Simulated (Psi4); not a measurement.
# AlH3Cl− (SMILES [H][Al-]([H])([H])[Cl]): M06-L/aug-cc-pVDZ

What is the energy change on altering one bond length of AlH3Cl− at M06-L/aug-cc-pVDZ? 

Program for the calculation: Psi4 1.11.

6 further runs of the same task are left out: 4 that didn't finish, 2 set aside as unsound or not needed.

**1. The structure to begin with**

AlH3Cl− has 5 atoms, charge -1, and is taken as a singlet. As SMILES, `[H][Al-]([H])([H])[Cl]`. The shape comes from GFN2-xTB, which is rough for such elements, and wasn't checked as a minimum.

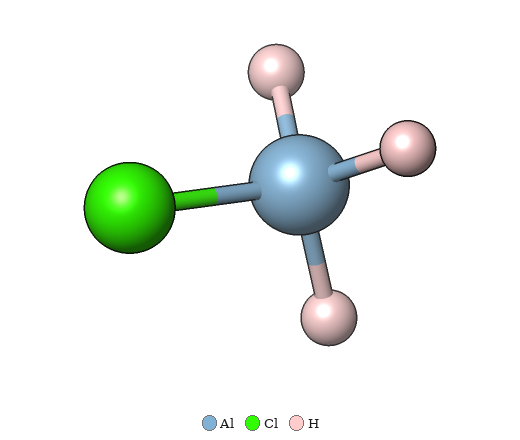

The structure, seen from a chosen angle (aluminium light blue, chlorine green, hydrogen pink).

**2. Energy and forces at M06-L/aug-cc-pVDZ**

input.dat

```
memory 1600 MB

molecule {
  -1 1
  Al    -0.002450     0.000420    -0.134210
  Cl     0.013850    -0.018360     1.961810
  H      1.532100     0.011680    -0.616990
  H     -0.775390     1.334390    -0.590440
  H     -0.768110    -1.328130    -0.620160
  symmetry c1
  no_reorient
  no_com
}

set puream true
set e_convergence 1e-09
set d_convergence 1e-08
set scf_type pk
set dft_radial_points 99
set dft_spherical_points 590

e, wfn = gradient('m06-l/aug-cc-pVDZ', return_wfn=True)
oeprop(wfn, 'WIBERG_LOWDIN_INDICES', 'QUADRUPOLE', 'MAYER_INDICES', title='M06-L')
print_variables()
```

On the command line:

```
$ psi4 -i input.dat -o output.dat -n 1
```

output.dat:

```text
Psi4 1.11 release

gradient() will perform analytic gradient computation.

   => Loading Basis Set <=

    Name: AUG-CC-PVDZ
    Role: ORBITAL
    Keyword: BASIS

         ---------------------------------------------------------
                                   SCF
                              RKS Reference
                        1 Threads,   1525 MiB Core
         ---------------------------------------------------------

  ==> Geometry <==

    Molecular point group: c1
    Full point group: C1

    Geometry (in Angstrom), charge = -1, multiplicity = 1:

       Center              X                  Y                   Z               Mass
    ------------   -----------------  -----------------  -----------------  -----------------
         AL          -0.002450000000     0.000420000000    -0.134210000000    26.981538530000
         CL           0.013850000000    -0.018360000000     1.961810000000    34.968852682000
         H            1.532100000000     0.011680000000    -0.616990000000     1.007825032230
         H           -0.775390000000     1.334390000000    -0.590440000000     1.007825032230
         H           -0.768110000000    -1.328130000000    -0.620160000000     1.007825032230

  Running in c1 symmetry.

  Rotational constants: A =      2.36132  B =      0.12060  C =      0.12060 [cm^-1]
  Rotational constants: A =  70790.48358  B =   3615.62584  C =   3615.38854 [MHz]
  Nuclear repulsion =   78.229455153542773

  Charge       = -1
  Multiplicity = 1
  Electrons    = 34
  Nalpha       = 17
  Nbeta        = 17

  ==> Algorithm <==

  SCF Algorithm Type is PK.
  DIIS enabled.
  MOM disabled.
  Fractional occupation disabled.
  Guess Type is SAD.
  Energy threshold   = 1.00e-09
  Density threshold  = 1.00e-08
  Integral threshold = 1.00e-12

  ==> Primary Basis <==

  Basis Set: AUG-CC-PVDZ
    Blend: AUG-CC-PVDZ
    Number of shells: 37
    Number of basis functions: 81
    Number of Cartesian functions: 85
    Spherical Harmonics?: true
    Max angular momentum: 2

  ==> DFT Potential <==

   => LibXC <=

    Version 7.1.2

   => Composite Functional: M06-L <=

    M06-L Meta-GGA XC Functional

    Deriv               =              1
    GGA                 =           TRUE
    Meta                =           TRUE

    Exchange Hybrid     =          FALSE
    MP2 Hybrid          =          FALSE

   => Exchange Functionals <=

    1.0000   XC_MGGA_X_M06_L

   => Correlation Functionals <=

    1.0000   XC_MGGA_C_M06_L

   => LibXC Density Thresholds  <==

    XC_MGGA_C_M06_L:  1.00E-12
    XC_MGGA_X_M06_L:  1.00E-15

   => Molecular Quadrature <=

    Radial Scheme          =       TREUTLER
    Pruning Scheme         =           NONE
    Nuclear Scheme         =       TREUTLER

    Blocking Scheme        =         OCTREE
    BS radius alpha        =              1
    Pruning alpha          =              1
    Radial Points          =             99
    Spherical Points       =            590
    Total Points           =         283788
    Total Blocks           =           2145
    Max Points             =            256
    Max Functions          =             81
    Weights Tolerance      =       1.00E-15

  ==> Integral Setup <==

  Using in-core PK algorithm.
   Calculation information:
      Number of atoms:                   5
      Number of AO shells:              37
      Number of primitives:            127
      Number of atomic orbitals:        85
      Number of basis functions:        81

      Integral cutoff                 1.00e-12
      Number of threads:                 1

  Performing in-core PK
  Using 11032362 doubles for integral storage.
  We computed 247366 shell quartets total.
  Whereas there are 247456 unique shell quartets.

  ==> DiskJK: Disk-Based J/K Matrices <==

    J tasked:                  Yes
    K tasked:                   No
    wK tasked:                  No
    Memory [MiB]:              328
    Schwarz Cutoff:          1E-12

  Cached 33.3% of DFT collocation blocks in 0.540 [GiB].

  Minimum eigenvalue in the overlap matrix is 1.1254360235E-03.
  Reciprocal condition number of the overlap matrix is 1.5412808925E-04.
    Using symmetric orthogonalization.

  ==> Pre-Iterations <==

  SCF Guess: Superposition of Atomic Densities via on-the-fly atomic UHF (no occupation information).

   -------------------------
    Irrep   Nso     Nmo
   -------------------------
     A         81      81
   -------------------------
    Total      81      81
   -------------------------

  ==> Iterations <==

                        Total Energy        Delta E     RMS |[F,P]|

   @RKS iter SAD:  -704.06442528212460   -7.04064e+02   0.00000e+00
   @RKS iter   1:  -704.41326937086671   -3.48844e-01   4.69193e-03 ADIIS/DIIS
   @RKS iter   2:  -704.45309616889870   -3.98268e-02   4.29350e-03 ADIIS/DIIS
   @RKS iter   3:  -704.53413860682429   -8.10424e-02   5.41825e-04 ADIIS/DIIS
   @RKS iter   4:  -704.53548623648055   -1.34763e-03   9.23926e-05 DIIS
   @RKS iter   5:  -704.53553319410696   -4.69576e-05   2.75730e-05 DIIS
   @RKS iter   6:  -704.53553790340084   -4.70929e-06   7.02190e-06 DIIS
   @RKS iter   7:  -704.53553811111283   -2.07712e-07   3.02168e-06 DIIS
   @RKS iter   8:  -704.53553815697819   -4.58654e-08   6.89602e-07 DIIS
   @RKS iter   9:  -704.53553816020644   -3.22825e-09   8.66812e-08 DIIS
   @RKS iter  10:  -704.53553816025430   -4.78622e-11   1.65430e-08 DIIS
   @RKS iter  11:  -704.53553816025646   -2.16005e-12   3.36181e-09 DIIS
  Energy and wave function converged.

  ==> Post-Iterations <==

   Electrons on quadrature grid:
      Ntotal   =   33.9999913434 ; deviation = -8.657e-06

    Orbital Energies [Eh]
    ---------------------

    Doubly Occupied:

       1A   -100.966378     2A    -55.554900     3A     -9.191416
       4A     -6.894356     5A     -6.890726     6A     -6.890722
       7A     -3.883820     8A     -2.392821     9A     -2.388466
      10A     -2.388457    11A     -0.575737    12A     -0.204545
      13A     -0.118813    14A     -0.115570    15A     -0.115549
      16A     -0.055641    17A     -0.055313

    Virtual:

      18A      0.109084    19A      0.109103    20A      0.111050
      21A      0.129867    22A      0.185517    23A      0.185542
      24A      0.186199    25A      0.210274    26A      0.229324
      27A      0.229544    28A      0.232360    29A      0.244376
      30A      0.244432    31A      0.284629    32A      0.284763
      33A      0.317865    34A      0.335113    35A      0.358248
      36A      0.371725    37A      0.371879    38A      0.406885
      39A      0.406963    40A      0.423992    41A      0.447664
      42A      0.447773    43A      0.469110    44A      0.480583
      45A      0.488100    46A      0.488296    47A      0.544849
      48A      0.545295    49A      0.596895    50A      0.597339
      51A      0.619438    52A      0.630836    53A      0.690637
      54A      0.691185    55A      0.792204    56A      0.792276
      57A      0.843016    58A      0.899277    59A      0.899408
      60A      0.918151    61A      0.983034    62A      0.983051
      63A      1.136334    64A      1.152532    65A      1.220105
      66A      1.220289    67A      1.359750    68A      1.359877
      69A      1.423482    70A      1.423698    71A      1.435890
      72A      1.587946    73A      1.875434    74A      1.958979
      75A      1.959759    76A      2.010741    77A      2.034112
      78A      2.034137    79A      2.062040    80A      2.172364
      81A      2.172804

    Final Occupation by Irrep:
              A
    DOCC [    17 ]
    NA   [    17 ]
    NB   [    17 ]

  @RKS Final Energy:  -704.53553816025646

   => Energetics <=

    Nuclear Repulsion Energy =             78.2294551535427729
    One-Electron Energy =               -1137.7253634907485775
    Two-Electron Energy =                 403.2538112913729265
    DFT Exchange-Correlation Energy =     -48.2934411144236293
    Empirical Dispersion Energy =           0.0000000000000000
    VV10 Nonlocal Energy =                  0.0000000000000000
    Total Energy =                       -704.5355381602564648

Computation Completed

Properties will be evaluated at   0.000000,   0.000000,   0.000000 [a0]

Properties computed using the SCF density matrix

 Multipole Moments:

 ------------------------------------------------------------------------------------
     Multipole            Electronic (a.u.)      Nuclear  (a.u.)        Total (a.u.)
 ------------------------------------------------------------------------------------

 L = 1.  Multiply by 2.5417464519 to convert [e a0] to [Debye]
 Dipole X            :         -0.3711969            0.3632054           -0.0079915
 Dipole Y            :          0.5504504           -0.5456017            0.0048487
 Dipole Z            :        -56.9350795           56.2731149           -0.6619646
 Magnitude           :                                                    0.6620305

 ------------------------------------------------------------------------------------

	total time  =         23 seconds =       0.38 minutes

         ------------------------------------------------------------
                                   SCF GRAD
         ------------------------------------------------------------

  ==> Geometry <==

    Molecular point group: c1
    Full point group: C1

    Geometry (in Angstrom), charge = -1, multiplicity = 1:

       Center              X                  Y                   Z               Mass
    ------------   -----------------  -----------------  -----------------  -----------------
         AL          -0.002450000000     0.000420000000    -0.134210000000    26.981538530000
         CL           0.013850000000    -0.018360000000     1.961810000000    34.968852682000
         H            1.532100000000     0.011680000000    -0.616990000000     1.007825032230
         H           -0.775390000000     1.334390000000    -0.590440000000     1.007825032230
         H           -0.768110000000    -1.328130000000    -0.620160000000     1.007825032230

  Nuclear repulsion =   78.229455153542773

  ==> Basis Set <==

  Basis Set: AUG-CC-PVDZ
    Blend: AUG-CC-PVDZ
    Number of shells: 37
    Number of basis functions: 81
    Number of Cartesian functions: 85
    Spherical Harmonics?: true
    Max angular momentum: 2

  ==> DirectJKGrad: Integral-Direct SCF Gradients <==

    Gradient:                    1
    J tasked:                  Yes
    K tasked:                   No
    wK tasked:                  No
    Integrals threads:           1
    Schwarz Cutoff:          1E-12

  ==> DFT Potential <==

   => LibXC <=

    Version 7.1.2

   => Composite Functional: M06-L <=

    M06-L Meta-GGA XC Functional

    Deriv               =              1
    GGA                 =           TRUE
    Meta                =           TRUE

    Exchange Hybrid     =          FALSE
    MP2 Hybrid          =          FALSE

   => Exchange Functionals <=

    1.0000   XC_MGGA_X_M06_L

   => Correlation Functionals <=

    1.0000   XC_MGGA_C_M06_L

   => LibXC Density Thresholds  <==

    XC_MGGA_C_M06_L:  1.00E-12
    XC_MGGA_X_M06_L:  1.00E-15

   => Molecular Quadrature <=

    Radial Scheme          =       TREUTLER
    Pruning Scheme         =           NONE
    Nuclear Scheme         =       TREUTLER

    Blocking Scheme        =         OCTREE
    BS radius alpha        =              1
    Pruning alpha          =              1
    Radial Points          =             99
    Spherical Points       =            590
    Total Points           =         283788
    Total Blocks           =           2145
    Max Points             =            256
    Max Functions          =             81
    Weights Tolerance      =       1.00E-15

  -Total Gradient:
     Atom            X                  Y                   Z
    ------   -----------------  -----------------  -----------------
       1       -0.000038069120    -0.000389703647     0.039137345204
       2       -0.000234614324     0.000513451803    -0.046342251110
       3       -0.003651926854     0.000035601253     0.002599471672
       4        0.002046424565    -0.003295962483     0.002531299430
       5        0.001878035970     0.003154567479     0.002415925078

	total time  =          7 seconds =       0.12 minutes

Properties will be evaluated at   0.000000,   0.000000,   0.000000 [a0]

Properties computed using the M06-L density matrix

 Multipole Moments:

 ------------------------------------------------------------------------------------
     Multipole            Electronic (a.u.)      Nuclear  (a.u.)        Total (a.u.)
 ------------------------------------------------------------------------------------

 L = 1.  Multiply by 2.5417464519 to convert [e a0] to [Debye]
 Dipole X            :         -0.3711969            0.3632054           -0.0079915
 Dipole Y            :          0.5504504           -0.5456017            0.0048487
 Dipole Z            :        -56.9350795           56.2731149           -0.6619646
 Magnitude           :                                                    0.6620305

 L = 2.  Multiply by 1.3450342976 to convert [e a0^2] to [Debye ang]
 Quadrupole XX       :        -39.7049888           12.6483261          -27.0566627
 Quadrupole XY       :          0.0021195           -0.0034426           -0.0013231
 Quadrupole XZ       :         -1.6509350            1.6250657           -0.0258693
 Quadrupole YY       :        -39.7337236           12.6786915          -27.0550321
 Quadrupole YZ       :          2.1160722           -2.0872285            0.0288438
 Quadrupole ZZ       :       -268.9912978          238.4611707          -30.5301271
 Traceless XX        :         76.4383479          -75.2810700            1.1572779
 Traceless YY        :         76.4096132          -75.2507046            1.1589085
 Traceless ZZ        :       -152.8479611          150.5317746           -2.3161865

 ------------------------------------------------------------------------------------

  Mayer Bond Indices:

  Irrep: 1 Size: 5 x 5

                 1                   2                   3                   4                   5

    1     0.00000000000000     0.45314955305220     0.98933994455593     0.98953680830137     0.98896675196819
    2     0.45314955305220     0.00000000000000    -0.02095722427202    -0.02076703071991    -0.02034400786450
    3     0.98933994455593    -0.02095722427202     0.00000000000000     0.03732358261477     0.03728740425499
    4     0.98953680830137    -0.02076703071991     0.03732358261477     0.00000000000000     0.03733793099446
    5     0.98896675196819    -0.02034400786450     0.03728740425499     0.03733793099446     0.00000000000000

  Atomic Valences:

 #  #
 Irrep: 1
      1:    3.420993057877689
      2:    0.391081290195764
      3:    1.042993707153667
      4:    1.043431291190689
      5:    1.043248079353143

  Wiberg Bond Indices using Orthogonal Lowdin Orbitals:

  Irrep: 1 Size: 5 x 5

                 1                   2                   3                   4                   5

    1     0.00000000000000     1.71523696915499     0.98433851290917     0.98481101527960     0.98480285251726
    2     1.71523696915499     0.00000000000000     0.11917966663034     0.11894134312318     0.11830291743631
    3     0.98433851290917     0.11917966663034     0.00000000000000     0.10474782430850     0.10455550805733
    4     0.98481101527960     0.11894134312318     0.10474782430850     0.00000000000000     0.10455832426928
    5     0.98480285251726     0.11830291743631     0.10455550805733     0.10455832426928     0.00000000000000

  Atomic Valences:

 #  #
 Irrep: 1
      1:    4.669189349861026
      2:    2.071660896344820
      3:    1.312821511905339
      4:    1.313058506980558
      5:    1.312219602280185

  Variable Map:
  ----------------------------------------------------------------------------
  "CURRENT ENERGY"              =>    -704.535538160256
  "CURRENT REFERENCE ENERGY"    =>    -704.535538160256
  "DD SOLVATION ENERGY"         =>       0.000000000000
  "DFT FUNCTIONAL TOTAL ENERGY" =>    -704.535538160256
  "DFT TOTAL ENERGY"            =>    -704.535538160256
  "DFT VV10 ENERGY"             =>       0.000000000000
  "DFT XC ENERGY"               =>     -48.293441114424
  "GRID ELECTRONS ALPHA"        =>      16.999995671720
  "GRID ELECTRONS BETA"         =>      16.999995671720
  "GRID ELECTRONS TOTAL"        =>      33.999991343440
  "NUCLEAR REPULSION ENERGY"    =>      78.229455153543
  "ONE-ELECTRON ENERGY"         =>   -1137.725363490749
  "PCM POLARIZATION ENERGY"     =>       0.000000000000
  "PE ENERGY"                   =>       0.000000000000
  "SCF ITERATION ENERGY"        =>    -704.535538160256
  "SCF ITERATIONS"              =>      11.000000000000
  "SCF TOTAL ENERGY"            =>    -704.535538160256
  "TWO-ELECTRON ENERGY"         =>     403.253811291373
  "XC GRID RADIAL POINTS"       =>      99.000000000000
  "XC GRID SPHERICAL POINTS"    =>     590.000000000000
  "XC GRID TOTAL POINTS"        =>  283788.000000000000

  Array Variable Map:
  ----------------------------------------------------------------------------
  "CURRENT DIPOLE"              =>      -0.007991542185 ... -0.661964551355 1 by 3
  "CURRENT GRADIENT"            =>      -0.000038069120 ... 0.002415925078 5 by 3
  "DFT TOTAL GRADIENT"          =>      -0.000038069120 ... 0.002415925078 5 by 3
  "M06-L DIPOLE"                =>      -0.007991542185 ... -0.661964551355 1 by 3
  "M06-L QUADRUPOLE"            =>     -27.056662716705 ... -30.530127112626 1 by 6
  "SCF DIPOLE"                  =>      -0.007991542185 ... -0.661964551355 1 by 3
  "SCF TOTAL ENERGIES"          =>    -704.064425282125 ... -704.535538160256 1 by 12
  "SCF TOTAL GRADIENT"          =>      -0.000038069120 ... 0.002415925078 5 by 3

    Psi4 run time: 0:00:30.22
```

Wall time 32 s (1 thread of Intel Xeon 6975P-C (Granite Rapids), shared host); peak memory 0.94 GiB.

(Continued in part 2 of 2.)
